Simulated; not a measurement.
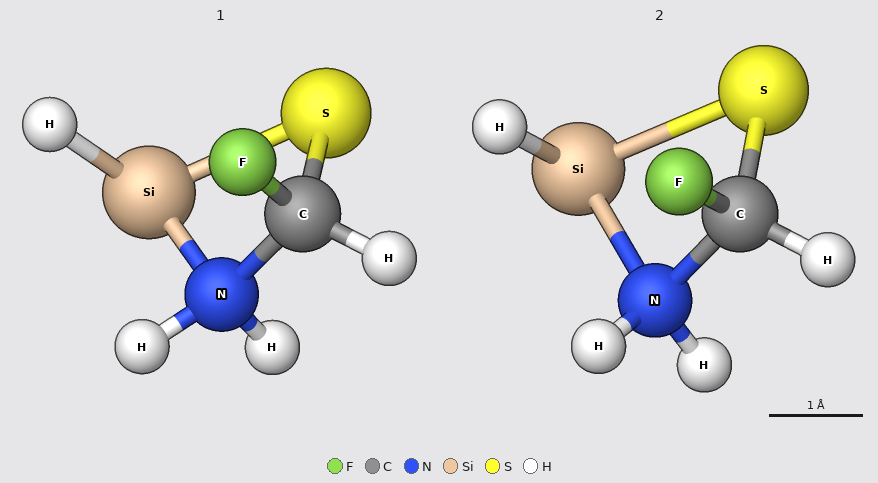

Two geometries of CH₄FNSSi, drawn at one scale. One is the start of a relaxation, the other its converged end. Style: ball-and-stick. Shown at a tilt.

Level of theory: RKS PBE-D4/def2-SVP. Settings: no spin polarisation; force threshold 0.02 eV/Å; at most 50 steps.

Which geometry has the lower energy?

Answer. Structure 2 is the relaxed one. The run was meant to prepare an end point of a later path (hydrogen shift) calculation, from a guessed geometry; whether the relaxed structure still is that end point isn't judged here. Over 10 geometry steps the energy falls by 322.2 kJ/mol. The largest force component goes from 10 to 0.015 eV/Å. The atom that moves furthest after the best rigid fit is the Si atom (0.54 Å). Largest moves by element: Si 0.54 Å, H 0.52 Å, S 0.32 Å, F 0.23 Å, N 0.10 Å, C 0.10 Å. Among the contacts that change: H–Si 1.956 → 2.753 Å, N–Si 1.615 → 2.094 Å, C–Si 2.352 → 2.710 Å, S–Si 2.108 → 2.331 Å. Among the angles between lasting bonds that change: C–N–H 138.8° → 110.8°, Si–N–H 92.4° → 119.4°, N–Si–H 111.3° → 86.4°.

The PBE-D4/def2-SVP relaxation behind this (9 atoms in its input) took 8.4 s of wall time on 2 threads of AMD EPYC 9R45 (Zen 5), with a peak memory of 0.2 GiB. Launch command: `dft run input.yaml --threads 2 --pin off --max-ram 3072MiB --backend cpu --events-out ev --progress --plain --runs-dir out`. The host was shared with other jobs. The program was a development build.
